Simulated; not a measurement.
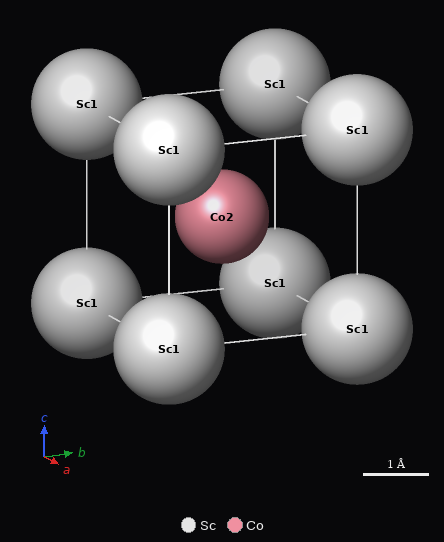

Figure 1. The structure (spheres-only view of the cell of the calculation, seen slightly off an axis; atoms are numbered from 1 in the order of the input). An atom can appear more than once, as a periodic image.

# What a change does: single-point calculation on ScCo

System: ScCo (2 atoms in the cell).
Method of run A: DFT PBEsol, scalar-relativistic, plane waves, PAW, spin-polarised.

Text and figures count atoms from 1; the logs count them from 0 in places.

**Input file, run A**
```yaml
crystal:
  lattice:
    - [3.1653474219, 0.0, 0.0]
    - [0.0, 3.1653474219, 0.0]
    - [0.0, 0.0, 3.1653474219]
  atoms:
    - { symbol: Sc, position: [0.0, 0.0, 0.0] }
    - { symbol: Co, position: [0.5, 0.5, 0.5], spin: 1.5 }
basis:
  ecutwfc: 420
  ecutrho_ratio: 4
kpoints:
  mp_grid: { grid: [10, 10, 10] }
hamiltonian:
  xc: pbesol
scf:
  occupations: { method: gaussian, width: 0.05 }
output:
  forces: true
  stress: true
  eigenvalues: true
  populations: true
magnetization:
  spin_polarized: true
```

Launched with:
```bash
dft run input.yaml --threads 4 --pin off --max-ram 8192MiB --backend cpu --events-out ev --progress --plain --runs-dir out
```

Hardware: 4 threads of Arm Neoverse V1, 24 GiB of memory available, shared host.

**Output, shortened to warnings, some set-up lines, iterations and results (run A)**
```
Basis set: ecut = 420 eV, 619 PW (Γ), exchange–correlation on 48×48×48 points (8 copies of the dense FFT grid, shifted against one another)
Symmetry: 48 space group operations
k-points: 56 of 1000
Initial density: superposition of atomic densities (chi_scale 0.1, normalization cell)
[...]
SCF iter   1: F=—  HF=-7204.316220 eV  |F-HF|=—  |Δ(HF+E_count)|=         —  Δρ=8.12e-2 (↑8.12e-2 ↓3.82e-2)  dr2=7.80e-1  dr2_m=8.37e-1  M=0.503 μB ∫|m|=0.996 μB  β_m=0.30  …
SCF iter   2: F=—  HF=-7204.080744 eV  |F-HF|=—  |Δ(HF+E_count)|=   2.35e-1  Δρ=5.31e-2 (↑3.80e-2 ↓5.31e-2)  dr2=4.38e-1  dr2_m=5.26e-1  M=0.427 μB ∫|m|=0.947 μB  β_m=0.51  …
SCF iter   3: F=—  HF=-7204.859232 eV  |F-HF|=—  |Δ(HF+E_count)|=   7.78e-1  Δρ=6.40e-2 (↑6.40e-2 ↓3.45e-2)  dr2=2.29e-1  dr2_m=6.70e-1  M=0.143 μB ∫|m|=0.644 μB  β_m=0.28  …
SCF iter   4: F=—  HF=-7204.885669 eV  |F-HF|=—  |Δ(HF+E_count)|=   2.64e-2  Δρ=2.97e-2 (↑2.97e-2 ↓2.35e-2)  dr2=4.54e-2  dr2_m=1.95e-1  M=0.148 μB ∫|m|=0.625 μB  β_m=0.57  …
SCF iter   5: F=—  HF=-7204.981642 eV  |F-HF|=—  |Δ(HF+E_count)|=   9.60e-2  Δρ=1.79e-2 (↑1.79e-2 ↓1.77e-2)  dr2=4.03e-3  dr2_m=8.60e-2  M=0.170 μB ∫|m|=0.558 μB  β_m=0.57  …
SCF iter   6: F=—  HF=-7204.993751 eV  |F-HF|=—  |Δ(HF+E_count)|=   1.21e-2  Δρ=7.90e-3 (↑7.90e-3 ↓2.06e-3)  dr2=1.54e-2  dr2_m=4.38e-3  M=0.177 μB ∫|m|=0.580 μB  β_m=0.68  …
SCF iter   7: F=—  HF=-7204.992241 eV  |F-HF|=—  |Δ(HF+E_count)|=   1.51e-3  Δρ=3.74e-3 (↑1.01e-3 ↓3.74e-3)  dr2=5.63e-3  dr2_m=5.62e-4  M=0.178 μB ∫|m|=0.578 μB  β_m=0.82  …
SCF iter   8: F=—  HF=-7204.992851 eV  |F-HF|=—  |Δ(HF+E_count)|=   6.10e-4  Δρ=1.54e-3 (↑6.71e-4 ↓1.54e-3)  dr2=2.29e-4  dr2_m=3.50e-4  M=0.178 μB ∫|m|=0.570 μB  β_m=0.91  …
SCF iter   9: F=—  HF=-7204.992918 eV  |F-HF|=—  |Δ(HF+E_count)|=   6.76e-5  Δρ=5.68e-4 (↑5.68e-4 ↓4.84e-4)  dr2=1.57e-6  dr2_m=7.95e-5  M=0.177 μB ∫|m|=0.565 μB  β_m=0.96  …
SCF iter  10: F=—  HF=-7204.992916 eV  |F-HF|=—  |Δ(HF+E_count)|=   2.05e-6  Δρ=2.31e-4 (↑1.81e-4 ↓2.31e-4)  dr2=7.35e-7  dr2_m=1.22e-5  M=0.177 μB ∫|m|=0.562 μB  β_m=0.98  …
SCF iter  11: F=—  HF=-7204.992916 eV  |F-HF|=—  |Δ(HF+E_count)|=   4.53e-7  Δρ=3.36e-5 (↑3.36e-5 ↓1.82e-5)  dr2=8.36e-7  dr2_m=1.97e-8  M=0.177 μB ∫|m|=0.560 μB  β_m=0.99  …
SCF iter  12: F=—  HF=-7204.992916 eV  |F-HF|=—  |Δ(HF+E_count)|=   1.45e-7  Δρ=5.73e-6 (↑4.82e-6 ↓5.73e-6)  dr2=3.51e-8  dr2_m=1.08e-10  M=0.177 μB ∫|m|=0.559 μB  β_m=0.89  …
SCF iter  13: F=-7204.992916 eV  HF=-7204.992916 eV  |F-HF|=2.98e-9  |Δ(HF+E_count)|=   1.63e-9  Δρ=1.87e-6 (↑1.43e-6 ↓1.87e-6)  dr2=3.38e-9  dr2_m=1.67e-11  M=0.177 μB …
SCF 1 converged in 13 iterations: F = -7204.992916 eV  dr2 = 3.38e-9
SCF converged after 13 iterations
Magnetization: 0.1773 μB (14.0886 up, 13.9114 down)
Absolute magnetization: 0.5595 μB (∫|ρ↑−ρ↓|, with the PAW one-centre terms)
Spin contamination: 0.0287 ħ² per cell (⟨S²⟩ above its minimum at these occupations)
Per-site moments (μB) at R_I (Å): [(-0.0879439161595724, 1.130774402657204), (0.36092331115616105, 1.130774402657204)]
Free energy (F): -7204.992916 eV
Harris-Foulkes:  -7204.992916 eV  (|F-HF|=2.98e-9)
Internal energy: -7204.991151 eV  (E = F + TS)
E sigma→0 (E₀):  -7204.992034 eV
Entropy (-TS):   -0.001764 eV (-0.882 meV/atom)
Fermi energy:    13.280155 eV
--- Per-component energies (eV) ---
  E_band       = -441.063901
  E_kinetic    = 717.538782
  E_local      = -4156.742705  (includes V_loc(G=0)·N_el)
  E_nonlocal   = 541.308779
  E_hartree    = 1698.999570
  E_xc         = -261.105699
  E_vxc        = -333.080584  (∫ρ·V_xc dr)
  E_paw        = -2417.111600  (= ΣΔE_a)
  E_vpaw       = -608.083865  (= ΣTr[D̂ρ^β])
  E_aug_tail   = 0.000068  (compensation charges beyond the density's cutoff)
  E_ewald      = -3328.195792
  E_core_change = 0.317444  (= ΣΔE_core)
  E_smearing   = -0.001764  (= −TS)
  E_closure    = 0.000000  (closes the sum)
  Σ components = -7204.992916   (vs F -7204.992916, Δ=0.00e0)
--- Forces (eV/Å), atoms counted from 1 ---
  atom   1  Sc    -0.00000000     0.00000000     0.00000000
  atom   2  Co     0.00000000     0.00000000    -0.00000000
  max |Σ_I F_I| component: 8.15e-30 eV/Å
--- Stress (GPa, compression-positive) ---
       -9.587059      -0.000000       0.000000
       -0.000000      -9.587059       0.000000
        0.000000       0.000000      -9.587059
  P = ⅓ Tr σ = -9.5871 GPa (-95.871 kbar)
--- Löwdin populations: 2 sites ---
  site symbol       q [e]    m [muB]
     0     Sc     10.8072    -0.1605
     1     Co     16.9085     0.3720
  spilling = 0.010151 (of n_electrons = 28.000000)
```

The input of run B differs as follows (lines with − go, lines with + come):
```diff
-    - [3.1653474219, 0.0, 0.0]
-    - [0.0, 3.1653474219, 0.0]
-    - [0.0, 0.0, 3.1653474219]
+    - [3.0964210398, 0.0, 0.0]
+    - [0.0, 3.0964210398, 0.0]
+    - [0.0, 0.0, 3.0964210398]
-    - { symbol: Co, position: [0.5, 0.5, 0.5], spin: 1.5 }
+    - { symbol: Co, position: [0.5, 0.5, 0.5], spin: 0.4 }
```

Predict how the results change.

With the same functional and potentials, run B lies 40.4 meV per atom lower. The net moment of the cell goes from 0.18 to 0.08 μB. The pressure goes from −9.59 to −2.94 GPa. The volume per atom goes from 15.86 to 14.84 Å³. The SCF takes 17 iterations against 13. The plane waves at Γ go from 619 to 587.

**Output, shortened to warnings, some set-up lines, iterations and results (run B)**
```
Basis set: ecut = 420 eV, 587 PW (Γ), exchange–correlation on 48×48×48 points (8 copies of the dense FFT grid, shifted against one another)
Symmetry: 48 space group operations
k-points: 56 of 1000
Initial density: superposition of atomic densities (chi_scale 0.1, normalization cell)
[...]
SCF iter   1: F=—  HF=-7204.387336 eV  |F-HF|=—  |Δ(HF+E_count)|=         —  Δρ=6.43e-2 (↑6.43e-2 ↓3.01e-2)  dr2=1.11e0  dr2_m=1.61e-1  M=0.054 μB ∫|m|=0.138 μB  β_m=0.30  …
SCF iter   2: F=—  HF=-7204.007273 eV  |F-HF|=—  |Δ(HF+E_count)|=   3.80e-1  Δρ=3.04e-2 (↑1.95e-2 ↓3.04e-2)  dr2=4.14e-1  dr2_m=6.64e-2  M=0.060 μB ∫|m|=0.161 μB  β_m=0.34  …
SCF iter   3: F=—  HF=-7204.562906 eV  |F-HF|=—  |Δ(HF+E_count)|=   5.56e-1  Δρ=1.77e-2 (↑1.77e-2 ↓1.24e-2)  dr2=4.99e-2  dr2_m=3.19e-2  M=0.057 μB ∫|m|=0.161 μB  β_m=0.43  …
SCF iter   4: F=—  HF=-7204.913716 eV  |F-HF|=—  |Δ(HF+E_count)|=   3.51e-1  Δρ=1.11e-2 (↑7.15e-3 ↓1.11e-2)  dr2=9.01e-2  dr2_m=1.24e-3  M=0.065 μB ∫|m|=0.177 μB  β_m=0.56  …
SCF iter   5: F=—  HF=-7205.046976 eV  |F-HF|=—  |Δ(HF+E_count)|=   1.33e-1  Δρ=6.92e-3 (↑6.90e-3 ↓6.92e-3)  dr2=4.79e-2  dr2_m=1.99e-5  M=0.066 μB ∫|m|=0.182 μB  β_m=0.78  …
[... 8 lines ...]
SCF iter  14: F=—  HF=-7205.073806 eV  |F-HF|=—  |Δ(HF+E_count)|=   4.24e-7  Δρ=3.87e-5 (↑3.87e-5 ↓1.47e-5)  dr2=1.45e-7  dr2_m=1.91e-7  M=0.081 μB ∫|m|=0.243 μB  β_m=0.87  …
SCF iter  15: F=—  HF=-7205.073806 eV  |F-HF|=—  |Δ(HF+E_count)|=   5.63e-8  Δρ=5.06e-6 (↑1.03e-6 ↓5.06e-6)  dr2=6.02e-9  dr2_m=2.11e-9  M=0.080 μB ∫|m|=0.240 μB  β_m=0.94  …
SCF iter  16: F=—  HF=-7205.073806 eV  |F-HF|=—  |Δ(HF+E_count)|=   6.92e-9  Δρ=2.17e-6 (↑1.53e-6 ↓2.17e-6)  dr2=2.85e-9  dr2_m=5.23e-11  M=0.080 μB ∫|m|=0.241 μB  β_m=0.80  …
SCF iter  17: F=-7205.073806 eV  HF=-7205.073806 eV  |F-HF|=3.14e-10  |Δ(HF+E_count)|=  7.72e-10  Δρ=8.12e-7 (↑8.12e-7 ↓4.27e-7)  dr2=3.72e-10  dr2_m=1.70e-11  M=0.080 μB …
SCF 1 converged in 17 iterations: F = -7205.073806 eV  dr2 = 3.72e-10
SCF converged after 17 iterations
Magnetization: 0.0802 μB (14.0401 up, 13.9599 down)
Absolute magnetization: 0.2411 μB (∫|ρ↑−ρ↓|, with the PAW one-centre terms)
Spin contamination: 0.0151 ħ² per cell (⟨S²⟩ above its minimum at these occupations)
Per-site moments (μB) at R_I (Å): [(-0.035882296371725034, 1.1061514535277637), (0.15756806459741352, 1.1061514535277637)]
Free energy (F): -7205.073806 eV
Harris-Foulkes:  -7205.073806 eV  (|F-HF|=3.14e-10)
Internal energy: -7205.071805 eV  (E = F + TS)
E sigma→0 (E₀):  -7205.072805 eV
Entropy (-TS):   -0.002002 eV (-1.001 meV/atom)
Fermi energy:    14.482451 eV
--- Per-component energies (eV) ---
  E_band       = -410.836171
  E_kinetic    = 720.713370
  E_local      = -4041.343627  (includes V_loc(G=0)·N_el)
  E_nonlocal   = 541.335062
  E_hartree    = 1655.883036
  E_xc         = -262.291606
  E_vxc        = -334.673904  (∫ρ·V_xc dr)
  E_paw        = -2417.404033  (= ΣΔE_a)
  E_vpaw       = -608.634472  (= ΣTr[D̂ρ^β])
  E_aug_tail   = 0.000032  (compensation charges beyond the density's cutoff)
  E_ewald      = -3402.281483
  E_core_change = 0.317444  (= ΣΔE_core)
  E_smearing   = -0.002002  (= −TS)
  E_closure    = -0.000000  (closes the sum)
  Σ components = -7205.073806   (vs F -7205.073806, Δ=0.00e0)
--- Forces (eV/Å), atoms counted from 1 ---
  atom   1  Sc    -0.00000000     0.00000000     0.00000000
  atom   2  Co     0.00000000     0.00000000     0.00000000
  max |Σ_I F_I| component: 1.90e-28 eV/Å
--- Stress (GPa, compression-positive) ---
       -2.935270       0.000000       0.000000
        0.000000      -2.935270       0.000000
        0.000000       0.000000      -2.935270
  P = ⅓ Tr σ = -2.9353 GPa (-29.353 kbar)
--- Löwdin populations: 2 sites ---
  site symbol       q [e]    m [muB]
     0     Sc     10.8411    -0.0670
     1     Co     16.8884     0.1621
  spilling = 0.009661 (of n_electrons = 28.000000)
```

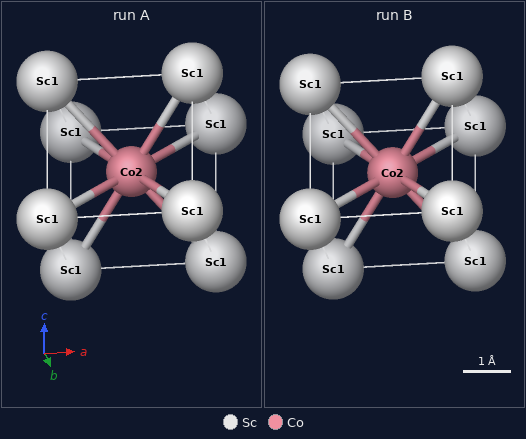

Figure 2. The two input geometries at one scale (ball-and-stick view of the cell of the calculation, seen at an oblique angle). The atoms keep their places relative to the cell (all moves are under 0.005 Å). The drawn cell changes as follows: a = b = c 3.165 → 3.096 Å (−2.2 %); the volume changes by −6.4 %. Among the contacts that change: Sc1–Co2 2.741 → 2.682 Å.

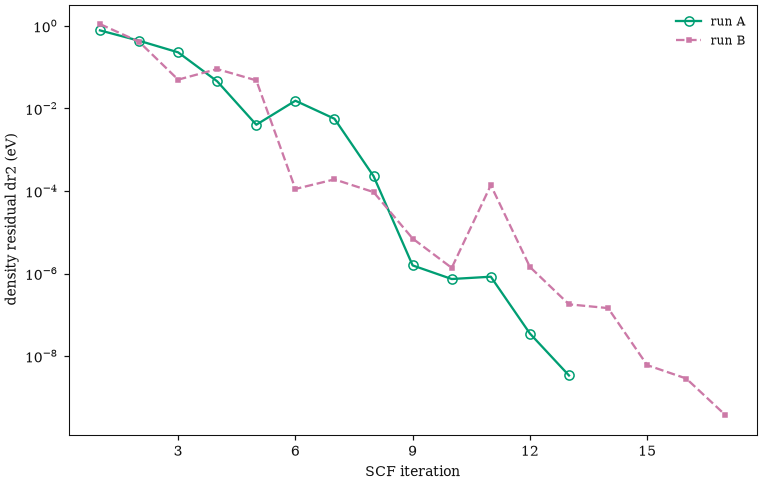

Figure 3. Convergence of the two runs: density residual dr2 against the SCF iteration. Run A takes 13 iterations in all, and run B takes 17.

**The two runs side by side**

```csv
quantity,run A,run B
outcome,converged,converged
free energy per atom (eV),−3602.4965,−3602.5369
"energy per atom, smearing taken to zero (eV)",−3602.4960,−3602.5364
gap on the mesh (eV),0.00,0.00
net moment of the cell (μB),0.18,0.08
absolute moment of the cell (μB),0.56,0.24
pressure (GPa),−9.59,−2.94
volume per atom (Å³),15.86,14.84
largest force (eV/Å),0.000,0.000
SCF iterations,13,17
irreducible k-points,56,56
plane waves at Γ,619,587
wall time (shared host),2.6 s,2.9 s
```

For run A: The cell is under a tension of 9.6 GPa at this level, so it is not at its equilibrium volume.
